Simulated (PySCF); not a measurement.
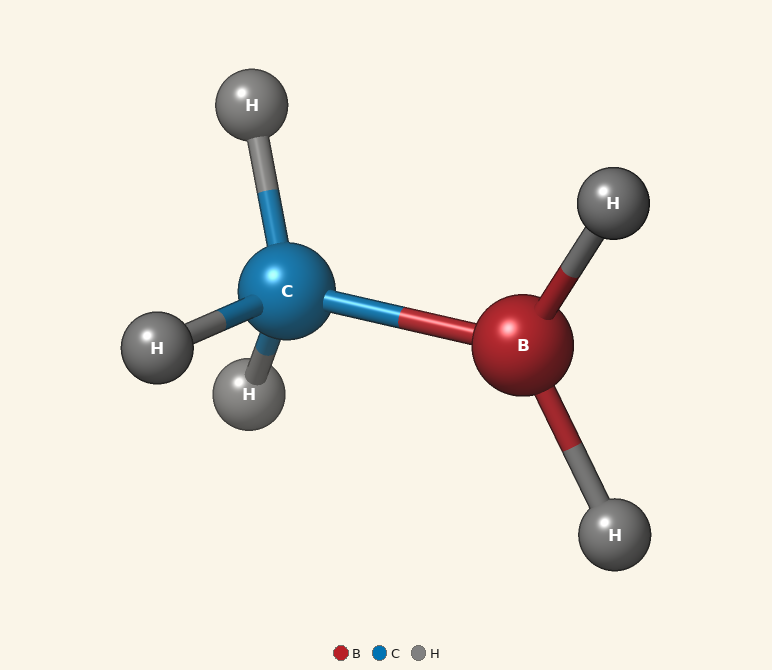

Computed geometry: PBE0-D3(BJ)/def2-SVP optimisation. No frequency run is at hand to confirm it as a minimum. Level of theory: PBE0/6-31G*, gas phase (PySCF 2.14.0). Excitations: vertical, linear response.

Q: Give the dipole moment at this level.

A: 0.75 D.

Q: Give the mean static polarisability at this level.

A: 23.9 bohr³.

Q: Give the lowest vertical singlet excitation at this level.

A: 5.98 eV.

Q: Give the brightest of the 10 lowest singlets at this level.

A: 11.42 eV.

Cost: the TDDFT PBE0/6-31G* run behind this (7 atoms in its input) took 1.3 s on one thread of Arm Neoverse V1, with a peak memory of 0.36 GiB. The host was shared, so the time is rough.
